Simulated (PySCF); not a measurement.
**C4H7NPSi2 (doublet): density, localisation and related maps**

```xyz
15

C     1.7308    1.7211   -0.4121
C     1.5419    0.7406    0.2507
C     1.2472   -0.4482    1.0068
Si   -0.1697   -1.4596    0.1758
C     0.6307   -2.3827   -1.2407
N     1.1116   -2.9515   -2.1114
Si   -1.5878    0.0882   -0.8025
P    -2.3427    1.6227    0.6469
H     1.9470    2.5862   -0.9645
H     2.1517   -1.0532    1.0906
H     0.9457   -0.1625    2.0171
H    -0.4775   -2.5558    1.1200
H    -2.8349   -0.5344   -1.3071
H    -1.1321    2.2683    0.8166
H    -2.7664    2.5288   -0.3080
```

Geometry: GFN2-xTB.

These are results of UKS B3LYP, pcH-1 on C H N P Si, non-relativistic, mean-field spin-orbit, GIAO (PySCF), not measurements.

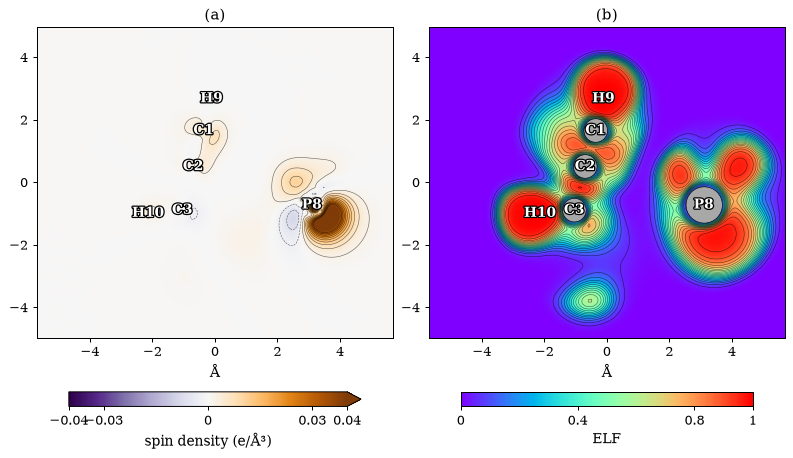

Figure 1. (a) spin density (α minus β); (b) ELF on the plane of atoms C2, C3 and H10. Grey discs cover the atomic cores in the ELF map.

**Describe what can be read from this map.**

The plane passes through C, P and H nuclei. C–C (1.20 Å): the ELF peaks at about 0.85 between the atoms: a short, multiple covalent bond. C–H (1.05 Å): the ELF climbs to about 1 towards the hydrogen, as it does in any bond to H: a covalent bond by its length. The ELF also peaks beside P8, away from the bonds: non-bonding electrons, paired or unpaired. The unpaired spin (1 electron) lies mostly on Si7 (about 0.7), P8 (about 0.1) and Si4 (about 0.1), in electrons by Hirshfeld's partition.

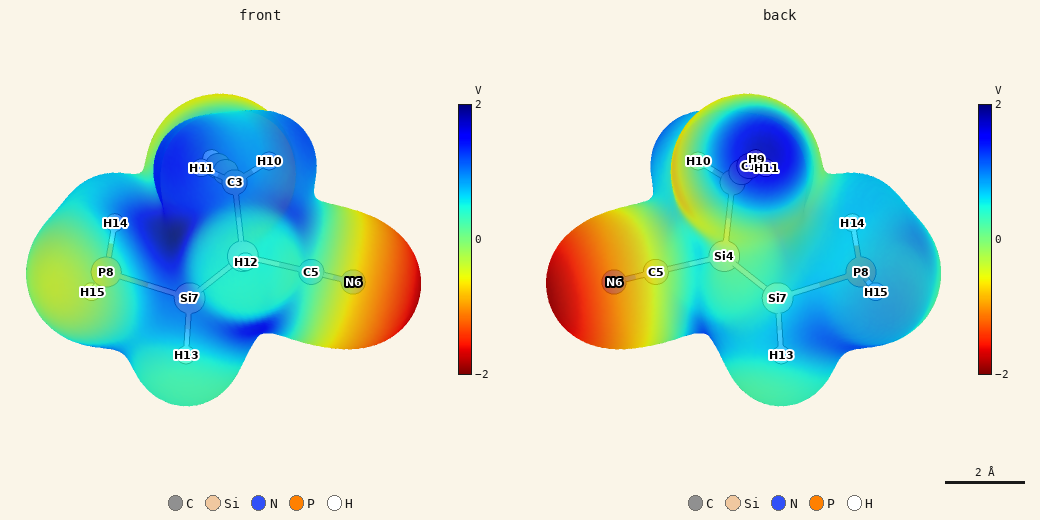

Figure 2. The electrostatic potential painted on the density surface at 0.002 e/bohr³, seen from the front and from behind; red is negative and blue positive.

**Describe the electrostatic potential map.**

The most negative region (about −1.8 V) lies over N6, the most positive (about +1.9 V) over Si4. N6 is a likely acceptor of a hydrogen bond.

Cost: the PySCF run behind this (15 atoms in its input) needed 2.3 min on one thread of Arm Neoverse V2, with a peak memory of 1.1 GiB. The host was shared with other jobs, which can slow a run.
